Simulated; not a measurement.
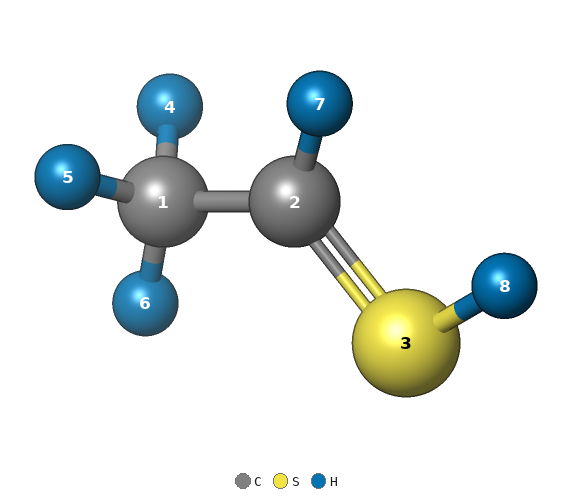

Numbered structure. The species has charge +1 and is a spin singlet. The geometry was computed by an optimisation with PBE0-D4/def2-TZVP. No frequency run is at hand to confirm it as a minimum.

### How are the neighbours of atom 3 arranged?

S3 has 2 neighbours (C2 at 1.63, H8 at 1.35 Å); the arrangement is bent.

### What is the geometry at C2?

C2 has 3 neighbours (C1 at 1.45, S3 at 1.63, H7 at 1.09 Å); the arrangement is trigonal planar.

### Describe the coordination of atom 1.

C1 has 4 neighbours (C2 at 1.45, H4 at 1.10, H5 at 1.10, H6 at 1.09 Å); the arrangement is tetrahedral.

Cost: the PBE0-D4/def2-TZVP relaxation behind this (8 atoms in its input) took 12 s (wall time) on 2 threads of Arm Neoverse V2. The host was shared with other jobs. The program was a development build.
